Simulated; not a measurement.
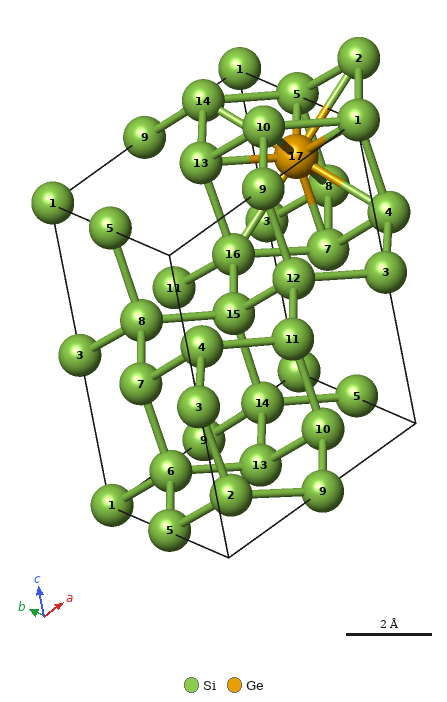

Fig. 1: The input geometry (ball-and-stick view of the cell of the calculation, seen slightly off an axis; bonded neighbours outside the cell are drawn too; atoms are numbered from 1 in the order of the input). An atom can appear more than once, as a periodic image.

Run report: GeSi$_{16}$, nudged elastic band (part 1 of 2)

- system: GeSi$_{16}$ (defect cell, 17 atoms in the cell)
- method: DFT PBEsol, scalar-relativistic, plane waves, PAW, PAW set soft_1, no spin polarisation

The run did not end well. It belongs to a series of runs on one base structure; here: band between the two ends. Figures and captions count atoms from 1; the log counts them from 0 in places.

**Input**
```yaml
crystal:
  lattice:
    - [0.0, 5.43, 5.43]
    - [5.43, 0.0, 5.43]
    - [5.43, 5.43, 0.0]
  atoms:
    - { symbol: Si, position: [0.00465955, -0.01172594, 0.00337505] }
    - { symbol: Si, position: [0.1300856, 0.12026958, 0.12907296] }
    - { symbol: Si, position: [-0.00194035, 0.00067058, 0.5004109] }
    - { symbol: Si, position: [0.13004351, 0.12041946, 0.62007184] }
    - { symbol: Si, position: [0.00476839, 0.50338421, 0.00318074] }
    - { symbol: Si, position: [0.12628018, 0.624584, 0.12414825] }
    - { symbol: Si, position: [0.00459247, 0.50372554, 0.48784603] }
    - { symbol: Si, position: [0.13006753, 0.62930945, 0.61998793] }
    - { symbol: Si, position: [0.50144808, 0.00041106, -0.00252621] }
    - { symbol: Si, position: [0.62155052, 0.1202782, 0.12889206] }
    - { symbol: Si, position: [0.50144726, 0.00056609, 0.50027334] }
    - { symbol: Si, position: [0.62535694, 0.12490241, 0.62474509] }
    - { symbol: Si, position: [0.48993084, 0.50335331, 0.00294876] }
    - { symbol: Si, position: [0.62160692, 0.62898891, 0.12877091] }
    - { symbol: Si, position: [0.50144584, 0.49762709, 0.50019151] }
    - { symbol: Si, position: [0.62151062, 0.62920872, 0.61990692] }
    - { symbol: Ge, position: [0.87632159, 0.37457203, 0.87412213] }
basis:
  ecutwfc: 420.0
kpoints:
  mp_grid: { grid: [2, 2, 2] }
hamiltonian:
  xc: pbesol
  pseudopotentials: { kind: paw, paw: { folder: soft_1 } }
scf:
  occupations: { method: gaussian, width: 0.05 }
  lower_state_search: "off"
neb:
  images: 7
  f_tol: 0.03
  initial_path: linear
  max_iterations: 36
  optimiser: fire
  final_atoms:
    - { symbol: Si, position: [5.03e-06, -9.381e-05, 8.223e-05] }
    - { symbol: Si, position: [0.12425283, 0.1239641, 0.12445037] }
    - { symbol: Si, position: [0.00440073, 0.00407484, 0.49583151] }
    - { symbol: Si, position: [0.12430692, 0.12401229, 0.62736953] }
    - { symbol: Si, position: [0.00448279, 0.49531501, 0.00467562] }
    - { symbol: Si, position: [0.12417065, 0.62729097, 0.12436358] }
    - { symbol: Si, position: [0.00445753, 0.49536455, 0.49571592] }
    - { symbol: Si, position: [0.13641181, 0.62114181, 0.6212073] }
    - { symbol: Si, position: [0.49560919, 0.00412964, 0.00464892] }
    - { symbol: Si, position: [0.62733203, 0.12396303, 0.12444906] }
    - { symbol: Si, position: [0.49568786, 0.00407614, 0.4958295] }
    - { symbol: Si, position: [0.62148568, 0.13546289, 0.62156327] }
    - { symbol: Si, position: [0.49552257, 0.49531407, 0.00467584] }
    - { symbol: Si, position: [0.62098948, 0.62100199, 0.1370205] }
    - { symbol: Si, position: [0.50008594, 0.49905811, 0.50075494] }
    - { symbol: Si, position: [0.62123412, 0.62113937, 0.6212009] }
    - { symbol: Ge, position: [0.75009674, 0.74862628, 0.75115737] }
  order_check: true
```

Hardware: 1 thread of Arm Neoverse V1, 24 GiB of memory available, shared host.

Launch command:
```bash
dft run input.yaml --threads 1 --pin off --max-ram 3072MiB --backend cpu --events-out ev --progress --plain --runs-dir out
```

**The program's output**
```
Warning: neb: disabling space-group detection — the band's intermediate images generally break the endpoint symmetry, so no spatial operation reduces the k-mesh or symmetrises the density, except that a semilocal band can use its path's symmetry ahead of convergence; time reversal is kept, so that k and −k are solved as one point where they differ and the mesh holds both, and exact exchange and, on two spinor components, a DFT+U term hold to it where the run has them: on two components no moment then forms, and a state that bears one, which a typed moment (crystal.atoms[].spin; refused beside efield: under a hybrid functional) reaches, can lie lower, under hf by electronvolts; crystal.symmetry.detect: false (a key that needs symmetry detection or time reversal refuses this as the deck is read) with time_reversal: false beside it drops time reversal too
Warning: [file] the record states the generating functional pbe (its physics header spells it `PBE`), which answers neither for hamiltonian.xc's functional nor for the pbesol family's — results may be inconsistent (PPs are generated against a specific XC)
Warning: [file] the record states the generating functional pbe (its physics header spells it `PBE`), which answers neither for hamiltonian.xc's functional nor for the pbesol family's — results may be inconsistent (PPs are generated against a specific XC)
Engine: dft, aarch64-unknown-linux-gnu
Pseudopotentials: kind: paw
Pseudopotential: Si, paw, valence charge 4, recommended cutoff 420 eV (normal), [file]
Pseudopotential: Ge, paw, valence charge 14, recommended cutoff 420 eV (normal), [file]
Functional definition: PBEsol
  exchange = pbesol_x
  correlation = pbesol_c
NEB image 0
Crystal: 17 atoms, lattice volume = 320.206 Å³
Basis set: ecut = 420 eV, 6231 PW (Γ), exchange–correlation on 108×108×108 points (8 copies of the dense FFT grid, shifted against one another)
Bands: 56, of which v1, the nominal top of the filled ones, is band 39 counted from 1 (38 counted from 0)
Symmetry: 1 space group operations
k-points: 8
Non-local potential: Si, projectors of the file, l = 0: 2, l = 1: 2, l = 2: 1
Non-local potential: Ge, projectors of the file, l = 0: 2, l = 1: 2, l = 2: 3, l = 3: 1
PAW form: soft (Blöchl's): semilocal exchange-correlation on the pseudo side does not see the compensation charge
PAW frozen core: Si, regenerated for the run's functional, and the local potential with it (the file was generated under x = pbe(κ = 0.804, μ = 0.2195149727645171), c = pbe(β = 0.06672455060314922))
PAW frozen core: Ge, regenerated for the run's functional, and the local potential with it (the file was generated under x = pbe(κ = 0.804, μ = 0.2195149727645171), c = pbe(β = 0.06672455060314922))
PAW one-centre angular grid: Si, 110 points (default); XC on 64 Gauss nodes
PAW one-centre angular grid: Ge, 590 points (default); XC on 64 Gauss nodes
Initial density: superposition of atomic densities (chi_scale 0.1, normalization cell, long waves kept (reshape's long-wave potential 0.02 eV rms))
Initial wavefunctions: pseudopotential atomic-orbital guess
Functional: x = pbesol(κ = 0.804, μ = 0.12345679012345678), c = pbesol(β = 0.046)
SCF iter   1: F=—  HF=-14195.170145 eV  |F-HF|=—  |Δ(HF+E_count)|=         —  Δρ=4.54e-2  dr2=6.06e0  ethr=3.10e-3  ⟨swp⟩=8.8  Hψ=2468  notcnv=0  defer=13
preconditioner: auto → Resta (q_TF=auto, 2.156 Å⁻¹)  ε∞=5.4  [insulator: Δε(μ)=0.285 eV  Ē_g=8.141 eV  σ=0.050 eV  W_gap=0.75  n_scr=58 (ndim 8)  ℏωp=17.1 eV  f_vac=0.000  D(μ)=9.73/eV (n_scr^D=64)  ε∞_Penn≈5.4]
SCF iter   2: F=—  HF=-14193.901362 eV  |F-HF|=—  |Δ(HF+E_count)|=    1.27e0  Δρ=2.57e-2  dr2=2.01e0  ethr=3.10e-3  ⟨swp⟩=2.0  Hψ=571  notcnv=0  defer=63
SCF iter   3: F=—  HF=-14193.324637 eV  |F-HF|=—  |Δ(HF+E_count)|=   5.77e-1  Δρ=2.58e-3  dr2=3.67e-2  ethr=2.57e-3  ⟨swp⟩=3.0  Hψ=742  notcnv=0  defer=63
SCF iter   4: F=—  HF=-14193.311157 eV  |F-HF|=—  |Δ(HF+E_count)|=   1.35e-2  Δρ=1.53e-3  dr2=7.69e-3  ethr=4.71e-5  ⟨swp⟩=2.5  Hψ=746  notcnv=0  defer=77
SCF iter   5: F=—  HF=-14193.313947 eV  |F-HF|=—  |Δ(HF+E_count)|=   2.79e-3  Δρ=4.24e-4  dr2=8.40e-4  ethr=9.86e-6  ⟨swp⟩=2.0  Hψ=699  notcnv=0  defer=77
SCF iter   6: F=—  HF=-14193.314246 eV  |F-HF|=—  |Δ(HF+E_count)|=   2.99e-4  Δρ=7.48e-5  dr2=2.39e-5  ethr=1.08e-6  ⟨swp⟩=2.0  Hψ=684  notcnv=0  defer=77
SCF iter   7: F=—  HF=-14193.314249 eV  |F-HF|=—  |Δ(HF+E_count)|=   3.40e-6  Δρ=1.99e-5  dr2=1.06e-6  ethr=3.06e-8  ⟨swp⟩=2.0  Hψ=755  notcnv=0  defer=77
SCF iter   8: F=-14193.314251 eV  HF=-14193.314251 eV  |F-HF|=8.12e-9  |Δ(HF+E_count)|=   1.23e-6  Δρ=2.85e-6  dr2=5.25e-8  ethr=1.28e-10  ⟨swp⟩=5.0  Hψ=1558  notcnv=0
SCF 1 converged in 8 iterations: F = -14193.314251 eV  dr2 = 5.25e-8
  greatest PAW one-centre occupation: 0.998 electrons in one spin orbital (limit 2), on the Ge atom at site 16 (counted from 0), in its partial waves of l = 2
NSCF: frozen V_eff on 8 k-points
NEB image 8
SCF iter   1: F=—  HF=-14195.170335 eV  |F-HF|=—  |Δ(HF+E_count)|=         —  Δρ=4.54e-2  dr2=6.06e0  ethr=3.10e-3  ⟨swp⟩=8.8  Hψ=2464  notcnv=0  defer=18
preconditioner: auto → Resta (q_TF=auto, 2.156 Å⁻¹)  ε∞=5.4  [insulator: Δε(μ)=0.283 eV  Ē_g=8.141 eV  σ=0.050 eV  W_gap=0.76  n_scr=58 (ndim 8)  ℏωp=17.1 eV  f_vac=0.000  D(μ)=9.75/eV (n_scr^D=64)  ε∞_Penn≈5.4]
SCF iter   2: F=—  HF=-14193.901222 eV  |F-HF|=—  |Δ(HF+E_count)|=    1.27e0  Δρ=2.57e-2  dr2=2.01e0  ethr=3.10e-3  ⟨swp⟩=2.0  Hψ=571  notcnv=0  defer=63
SCF iter   3: F=—  HF=-14193.325236 eV  |F-HF|=—  |Δ(HF+E_count)|=   5.76e-1  Δρ=2.60e-3  dr2=3.70e-2  ethr=2.57e-3  ⟨swp⟩=3.0  Hψ=742  notcnv=0  defer=65
SCF iter   4: F=—  HF=-14193.311044 eV  |F-HF|=—  |Δ(HF+E_count)|=   1.42e-2  Δρ=1.53e-3  dr2=7.74e-3  ethr=4.74e-5  ⟨swp⟩=2.5  Hψ=750  notcnv=0  defer=77
SCF iter   5: F=—  HF=-14193.313864 eV  |F-HF|=—  |Δ(HF+E_count)|=   2.82e-3  Δρ=4.23e-4  dr2=8.42e-4  ethr=9.92e-6  ⟨swp⟩=2.0  Hψ=699  notcnv=0  defer=77
SCF iter   6: F=—  HF=-14193.314177 eV  |F-HF|=—  |Δ(HF+E_count)|=   3.13e-4  Δρ=7.47e-5  dr2=2.39e-5  ethr=1.08e-6  ⟨swp⟩=2.0  Hψ=684  notcnv=0  defer=77
SCF iter   7: F=—  HF=-14193.314163 eV  |F-HF|=—  |Δ(HF+E_count)|=   1.39e-5  Δρ=1.98e-5  dr2=1.04e-6  ethr=3.06e-8  ⟨swp⟩=2.0  Hψ=755  notcnv=0  defer=77
SCF iter   8: F=-14193.314164 eV  HF=-14193.314164 eV  |F-HF|=9.36e-9  |Δ(HF+E_count)|=   1.16e-6  Δρ=2.89e-6  dr2=5.48e-8  ethr=1.28e-10  ⟨swp⟩=5.0  Hψ=1560  notcnv=0
SCF 2 converged in 8 iterations: F = -14193.314164 eV  dr2 = 5.48e-8
NSCF: frozen V_eff on 8 k-points
NEB end point (image 0): max|allowed force component| = 2.813e-3 eV/Å (the criterion of neb.relax_end_points is 1.000e-2)
NEB end point (image 8): max|allowed force component| = 1.682e-2 eV/Å (the criterion of neb.relax_end_points is 1.000e-2)
NEB image 1
SCF iter   1: F=—  HF=-14194.889106 eV  |F-HF|=—  |Δ(HF+E_count)|=         —  Δρ=4.55e-2  dr2=6.09e0  ethr=3.10e-3  ⟨swp⟩=9.2  Hψ=2505  notcnv=0  defer=16
preconditioner: auto → Resta (q_TF=auto, 2.156 Å⁻¹)  ε∞=5.4  [insulator: Δε(μ)=0.125 eV  Ē_g=8.148 eV  σ=0.050 eV  W_gap=0.67  n_scr=58 (ndim 8)  ℏωp=17.1 eV  f_vac=0.000  D(μ)=8.20/eV (n_scr^D=58)  ε∞_Penn≈5.4]
SCF iter   2: F=—  HF=-14193.611968 eV  |F-HF|=—  |Δ(HF+E_count)|=    1.28e0  Δρ=2.58e-2  dr2=2.03e0  ethr=3.10e-3  ⟨swp⟩=2.0  Hψ=560  notcnv=0  defer=75
SCF iter   3: F=—  HF=-14193.030533 eV  |F-HF|=—  |Δ(HF+E_count)|=   5.81e-1  Δρ=2.59e-3  dr2=3.98e-2  ethr=2.60e-3  ⟨swp⟩=2.6  Hψ=664  notcnv=0  defer=81
SCF iter   4: F=—  HF=-14193.016167 eV  |F-HF|=—  |Δ(HF+E_count)|=   1.44e-2  Δρ=1.57e-3  dr2=8.08e-3  ethr=5.11e-5  ⟨swp⟩=2.5  Hψ=737  notcnv=0  defer=86
SCF iter   5: F=—  HF=-14193.019117 eV  |F-HF|=—  |Δ(HF+E_count)|=   2.95e-3  Δρ=4.22e-4  dr2=9.49e-4  ethr=1.04e-5  ⟨swp⟩=2.0  Hψ=675  notcnv=0  defer=86
[...]
NEB image 2
preconditioner: auto → Kerker (q_TF=auto, 2.156 Å⁻¹)  [metal: Δε(μ)=0.069 eV  Ē_g=8.163 eV  σ=0.050 eV  W_gap=0.48  n_scr=58 (ndim 8)  ℏωp=17.1 eV  f_vac=0.000  D(μ)=8.31/eV (n_scr^D=58)]
NEB image 3
preconditioner: auto → Resta (q_TF=auto, 2.156 Å⁻¹)  ε∞=5.4  [insulator: Δε(μ)=0.208 eV  Ē_g=8.178 eV  σ=0.050 eV  W_gap=0.66  n_scr=58 (ndim 8)  ℏωp=17.1 eV  f_vac=0.000  D(μ)=7.71/eV (n_scr^D=58)  ε∞_Penn≈5.4]
NEB image 4
preconditioner: auto → Resta (q_TF=auto, 2.156 Å⁻¹)  ε∞=5.4  [insulator: Δε(μ)=0.531 eV  Ē_g=8.188 eV  σ=0.050 eV  W_gap=0.68  n_scr=58 (ndim 8)  ℏωp=17.1 eV  f_vac=0.000  D(μ)=8.34/eV (n_scr^D=58)  ε∞_Penn≈5.4]
NEB image 5
preconditioner: auto → Resta (q_TF=auto, 2.156 Å⁻¹)  ε∞=5.4  [insulator: Δε(μ)=0.220 eV  Ē_g=8.179 eV  σ=0.050 eV  W_gap=0.66  n_scr=58 (ndim 8)  ℏωp=17.1 eV  f_vac=0.000  D(μ)=7.71/eV (n_scr^D=58)  ε∞_Penn≈5.4]
NEB image 6
preconditioner: auto → Resta (q_TF=auto, 2.156 Å⁻¹)  ε∞=5.4  [insulator: Δε(μ)=0.074 eV  Ē_g=8.163 eV  σ=0.050 eV  W_gap=0.51  n_scr=58 (ndim 8)  ℏωp=17.1 eV  f_vac=0.000  D(μ)=8.72/eV (n_scr^D=58)  ε∞_Penn≈5.4]
preconditioner: auto → Kerker (q_TF=auto, 2.156 Å⁻¹)  [metal: Δε(μ)=0.043 eV  Ē_g=8.094 eV  σ=0.050 eV  W_gap=0.40  n_scr=58 (ndim 8)  ℏωp=17.1 eV  f_vac=0.000  D(μ)=14.59/eV (n_scr^D=136)]
NEB image 7
preconditioner: auto → Resta (q_TF=auto, 2.156 Å⁻¹)  ε∞=5.4  [insulator: Δε(μ)=0.121 eV  Ē_g=8.149 eV  σ=0.050 eV  W_gap=0.67  n_scr=58 (ndim 8)  ℏωp=17.1 eV  f_vac=0.000  D(μ)=8.20/eV (n_scr^D=58)  ε∞_Penn≈5.4]
NEB iter   1: max|band force component| = 1.739e0 eV/Å  barrier→ = 1.2363 eV  barrier← = 1.2362 eV  Δτ_max = 0.0253 Å  (77 SCF iters)
NEB image 1
Initial density: handed on by an earlier stage of this run
Initial wavefunctions: those handed on with the density
preconditioner: auto → Resta (q_TF=auto, 2.156 Å⁻¹)  ε∞=5.6  [insulator: Δε(μ)=0.101 eV  Ē_g=7.991 eV  σ=0.050 eV  W_gap=0.59  n_scr=58 (ndim 8)  ℏωp=17.1 eV  f_vac=0.000  D(μ)=8.45/eV (n_scr^D=58)  ε∞_Penn≈5.6]
NEB image 2
preconditioner: auto → Kerker (q_TF=auto, 2.156 Å⁻¹)  [metal: Δε(μ)=0.042 eV  Ē_g=7.993 eV  σ=0.050 eV  W_gap=0.41  n_scr=58 (ndim 8)  ℏωp=17.1 eV  f_vac=0.000  D(μ)=16.94/eV (n_scr^D=168)]
NEB image 3
preconditioner: auto → Resta (q_TF=auto, 2.156 Å⁻¹)  ε∞=5.6  [insulator: Δε(μ)=0.173 eV  Ē_g=8.012 eV  σ=0.050 eV  W_gap=0.60  n_scr=58 (ndim 8)  ℏωp=17.1 eV  f_vac=0.000  D(μ)=8.31/eV (n_scr^D=58)  ε∞_Penn≈5.6]
NEB image 4
eigensolver tolerance schedule calibrated: the retry pair's looser diagonalisation under-reported the residual by θ = 0.26 (0.11/decade); ethr = c·dr2/N_el runs at the constant in force after the calibration composes with the one it found (an armed cap, an earlier calibration), c = 8.5e-2
preconditioner: auto → Resta (q_TF=auto, 2.156 Å⁻¹)  ε∞=5.6  [insulator: Δε(μ)=0.431 eV  Ē_g=8.021 eV  σ=0.050 eV  W_gap=0.50  n_scr=58 (ndim 8)  ℏωp=17.1 eV  f_vac=0.000  D(μ)=5.81/eV (n_scr^D=26)  ε∞_Penn≈5.6]
NEB image 5
preconditioner: auto → Resta (q_TF=auto, 2.156 Å⁻¹)  ε∞=5.6  [insulator: Δε(μ)=0.181 eV  Ē_g=8.013 eV  σ=0.050 eV  W_gap=0.59  n_scr=58 (ndim 8)  ℏωp=17.1 eV  f_vac=0.000  D(μ)=8.05/eV (n_scr^D=58)  ε∞_Penn≈5.6]
NEB image 6
preconditioner: auto → Kerker (q_TF=auto, 2.156 Å⁻¹)  [metal: Δε(μ)=0.040 eV  Ē_g=7.993 eV  σ=0.050 eV  W_gap=0.39  n_scr=58 (ndim 8)  ℏωp=17.1 eV  f_vac=0.000  D(μ)=17.45/eV (n_scr^D=168)]
NEB image 7
preconditioner: auto → Resta (q_TF=auto, 2.156 Å⁻¹)  ε∞=5.6  [insulator: Δε(μ)=0.099 eV  Ē_g=7.991 eV  σ=0.050 eV  W_gap=0.60  n_scr=58 (ndim 8)  ℏωp=17.1 eV  f_vac=0.000  D(μ)=8.55/eV (n_scr^D=58)  ε∞_Penn≈5.6]
NEB iter   2: max|band force component| = 1.280e0 eV/Å  barrier→ = 1.0005 eV  barrier← = 1.0004 eV  Δτ_max = 0.0437 Å  (46 SCF iters)
[... from here on the SCF iterations and repeated set-up lines of each step are left out, up to the last step ...]
NEB image 1
NEB image 2
NEB image 3
NEB image 4
NEB image 5
NEB image 6
NEB image 7
NEB iter   3: max|band force component| = 5.258e-1 eV/Å  barrier→ = 0.7744 eV  barrier← = 0.7743 eV  Δτ_max = 0.0500 Å  (45 SCF iters)
NEB image 1
NEB image 2
NEB image 3
NEB image 4
NEB image 5
NEB image 6
NEB image 7
NEB iter   4: max|band force component| = 5.169e-1 eV/Å  barrier→ = 0.7164 eV  barrier← = 0.7163 eV  Δτ_max = 0.0032 Å  (47 SCF iters)
NEB image 1
NEB image 2
NEB image 3
NEB image 4
NEB image 5
NEB image 6
NEB image 7
NEB iter   5: max|band force component| = 4.924e-1 eV/Å  barrier→ = 0.7072 eV  barrier← = 0.7071 eV  CI = image 4  Δτ_max = 0.0063 Å  (28 SCF iters)
NEB image 1
NEB image 2
NEB image 3
NEB image 4
NEB image 5
NEB image 6
NEB image 7
NEB iter   6: max|band force component| = 4.455e-1 eV/Å  barrier→ = 0.6909 eV  barrier← = 0.6908 eV  CI = image 4  Δτ_max = 0.0090 Å  (33 SCF iters)
NEB image 1
NEB image 2
NEB image 3
NEB image 4
NEB image 5
NEB image 6
NEB image 7
NEB iter   7: max|band force component| = 3.805e-1 eV/Å  barrier→ = 0.6712 eV  barrier← = 0.6711 eV  CI = image 4  Δτ_max = 0.0114 Å  (35 SCF iters)
NEB image 1
NEB image 2
NEB image 3
NEB image 4
NEB image 5
NEB image 6
NEB image 7
NEB iter   8: max|band force component| = 3.039e-1 eV/Å  barrier→ = 0.6521 eV  barrier← = 0.6520 eV  CI = image 4  Δτ_max = 0.0132 Å  (37 SCF iters)
NEB image 1
NEB image 2
NEB image 3
NEB image 4
NEB image 5
NEB image 6
NEB image 7
NEB iter   9: max|band force component| = 2.938e-1 eV/Å  barrier→ = 0.6364 eV  barrier← = 0.6363 eV  CI = image 4  Δτ_max = 0.0143 Å  (40 SCF iters)
NEB image 1
NEB image 2
NEB image 3
NEB image 4
NEB image 5
NEB image 6
NEB image 7
NEB iter  10: max|band force component| = 3.174e-1 eV/Å  barrier→ = 0.6247 eV  barrier← = 0.6246 eV  CI = image 4  Δτ_max = 0.0162 Å  (39 SCF iters)
NEB image 1
NEB image 2
NEB image 3
NEB image 4
NEB image 5
NEB image 6
NEB image 7
NEB iter  11: max|band force component| = 3.372e-1 eV/Å  barrier→ = 0.6138 eV  barrier← = 0.6137 eV  CI = image 4  Δτ_max = 0.0191 Å  (38 SCF iters)
NEB image 1
NEB image 2
NEB image 3
NEB image 4
NEB image 5
NEB image 6
NEB image 7
NEB iter  12: max|band force component| = 3.318e-1 eV/Å  barrier→ = 0.5998 eV  barrier← = 0.5998 eV  CI = image 4  Δτ_max = 0.0233 Å  (39 SCF iters)
NEB image 1
NEB image 2
NEB image 3
NEB image 4
NEB image 5
NEB image 6
NEB image 7
NEB iter  13: max|band force component| = 2.930e-1 eV/Å  barrier→ = 0.5780 eV  barrier← = 0.5779 eV  CI = image 4  Δτ_max = 0.0293 Å  (37 SCF iters)
NEB image 1
NEB image 2
NEB image 3
NEB image 4
NEB image 5
NEB image 6
NEB image 7
NEB iter  14: max|band force component| = 2.176e-1 eV/Å  barrier→ = 0.5466 eV  barrier← = 0.5465 eV  CI = image 4  Δτ_max = 0.0348 Å  (38 SCF iters)
NEB image 1
NEB image 2
NEB image 3
NEB image 4
NEB image 5
NEB image 6
NEB image 7
NEB iter  15: max|band force component| = 1.543e-1 eV/Å  barrier→ = 0.5101 eV  barrier← = 0.5100 eV  CI = image 4  Δτ_max = 0.0382 Å  (40 SCF iters)
NEB image 1
NEB image 2
NEB image 3
NEB image 4
NEB image 5
NEB image 6
NEB image 7
NEB iter  16: max|band force component| = 1.882e-1 eV/Å  barrier→ = 0.4768 eV  barrier← = 0.4767 eV  CI = image 4  Δτ_max = 0.0387 Å  (40 SCF iters)
NEB image 1
NEB image 2
NEB image 3
NEB image 4
NEB image 5
NEB image 6
NEB image 7
NEB iter  17: max|band force component| = 1.860e-1 eV/Å  barrier→ = 0.4476 eV  barrier← = 0.4475 eV  CI = image 4  Δτ_max = 0.0421 Å  (41 SCF iters)
NEB image 1
NEB image 2
NEB image 3
NEB image 4
NEB image 5
NEB image 6
NEB image 7
NEB iter  18: max|band force component| = 1.767e-1 eV/Å  barrier→ = 0.4139 eV  barrier← = 0.4139 eV  CI = image 4  Δτ_max = 0.0038 Å  (42 SCF iters)
NEB image 1
NEB image 2
NEB image 3
NEB image 4
NEB image 5
NEB image 6
NEB image 7
NEB iter  19: max|band force component| = 1.203e-1 eV/Å  barrier→ = 0.4080 eV  barrier← = 0.4079 eV  CI = image 4  Δτ_max = 0.0069 Å  (32 SCF iters)
NEB image 1
NEB image 2
NEB image 3
NEB image 4
NEB image 5
NEB image 6
NEB image 7
NEB iter  20: max|band force component| = 9.385e-2 eV/Å  barrier→ = 0.4011 eV  barrier← = 0.4011 eV  CI = image 4  Δτ_max = 0.0091 Å  (36 SCF iters)
NEB image 1
NEB image 2
NEB image 3
NEB image 4
NEB image 5
NEB image 6
NEB image 7
NEB iter  21: max|band force component| = 9.669e-2 eV/Å  barrier→ = 0.3968 eV  barrier← = 0.3967 eV  CI = image 4  Δτ_max = 0.0113 Å  (35 SCF iters)
NEB image 1
NEB image 2
NEB image 3
NEB image 4
NEB image 5
NEB image 6
NEB image 7
NEB iter  22: max|band force component| = 1.208e-1 eV/Å  barrier→ = 0.3921 eV  barrier← = 0.3920 eV  CI = image 4  Δτ_max = 0.0136 Å  (36 SCF iters)
NEB image 1
NEB image 2
NEB image 3
NEB image 4
NEB image 5
NEB image 6
NEB image 7
NEB iter  23: max|band force compo
[...]
iter 1 solved again at ethr=3.64e-9 eV; its pass at ethr=3.10e-3 eV (dr2=2.84e-6 eV) is discarded
SCF iter   1: F=—  HF=-14193.256391 eV  |F-HF|=—  |Δ(HF+E_count)|=         —  Δρ=3.71e-5  dr2=3.29e-6  ethr=3.64e-9  ⟨swp⟩=3.0  Hψ=1811  notcnv=0
preconditioner: auto → Resta (q_TF=auto, 2.156 Å⁻¹)  ε∞=5.6  [insulator: Δε(μ)=0.204 eV  Ē_g=7.978 eV  σ=0.050 eV  W_gap=0.56  n_scr=58 (ndim 8)  ℏωp=17.1 eV  f_vac=0.000  D(μ)=7.41/eV (n_scr^D=58)  ε∞_Penn≈5.6]
SCF iter   2: F=—  HF=-14193.256396 eV  |F-HF|=—  |Δ(HF+E_count)|=   5.23e-6  Δρ=2.07e-5  dr2=9.29e-7  ethr=3.64e-9  ⟨swp⟩=1.0  Hψ=448  notcnv=0
SCF iter   3: F=-14193.256396 eV  HF=-14193.256396 eV  |F-HF|=8.89e-9  |Δ(HF+E_count)|=   1.96e-7  Δρ=1.74e-6  dr2=9.31e-9  ethr=1.28e-10  ⟨swp⟩=3.0  Hψ=1707  notcnv=0
SCF 254 converged in 3 iterations: F = -14193.256396 eV  dr2 = 9.31e-9
NEB iter  36: max|band force component| = 4.017e-2 eV/Å  barrier→ = 0.3301 eV  barrier← = 0.3300 eV  CI = image 4  Δτ_max = 0.0046 Å  (25 SCF iters)
```

Timing: the PBEsol path search behind this (17 atoms in its input) lasted 26 min of wall time on one thread of Arm Neoverse V1. The machine was shared, so the time is rough. The program was a development build.
